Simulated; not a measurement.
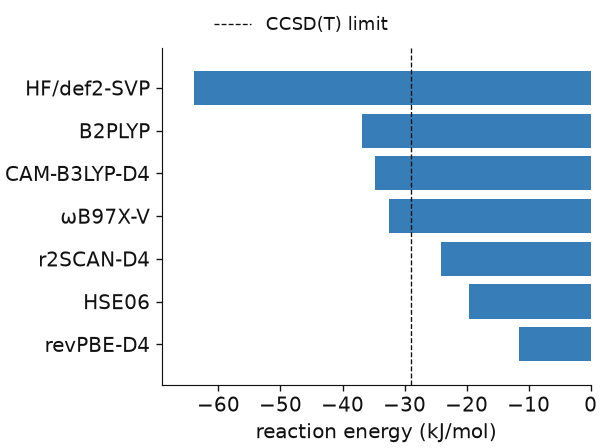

Electronic reaction energy of C₂H₉FGeOSi (CO[Si](C)(F)[GeH3]) + SiH₃OF (O[SiH2]F) → GeSiH₅OF (F[SiH2][O][GeH3]) + C₂H₇FOSi (CO[SiH](C)F) (SMILES in brackets) at several levels (functionals in def2-TZVPP unless a basis is named), isolated molecules at PBE0-D4 triple-zeta geometries, minima by their frequencies, no zero-point or thermal terms. The line is frozen-core CCSD(T) at the basis limit (MP2 extrapolated from triple and quadruple zeta, plus CCSD(T) less MP2 in a smaller set). B2PLYP holds a correlation term that converges slowly with the basis, so part of the distance to the limit is basis error. No dispersion term is added to B2PLYP and HSE06. The distance of HF/def2-SVP to the limit includes basis error. The limit lies 4.7 kJ/mol from CCSD(T)/def2-TZVPP, so the line itself is uncertain by a part of that.

### What do zero-point energy and temperature add?

Zero-point change −1.9 kJ/mol; at 298.15 K and 1 bar the CCSD(T) limit plus thermal terms gives an enthalpy of reaction of −32.8 and a free energy of −33.9 kJ/mol (harmonic PBE0-D4 modes, ideal gas).

### Give the values.

| level | kJ/mol | less CCSD(T) limit |
| --- | --- | --- |
| HF/def2-SVP | −64.0 | −35.0 |
| B2PLYP | −36.9 | −7.9 |
| CAM-B3LYP-D4 | −34.8 | −5.8 |
| ωB97X-V | −32.4 | −3.4 |
| r2SCAN-D4 | −24.2 | 4.8 |
| HSE06 | −19.7 | 9.4 |
| revPBE-D4 | −11.5 | 17.5 |
| CCSD(T) limit | −29.0 | 0.0 |

Note: no scalar relativity up to krypton; outer-core shells are correlated without core-valence functions, which makes the correlated values less sure; one conformer of each flexible molecule.
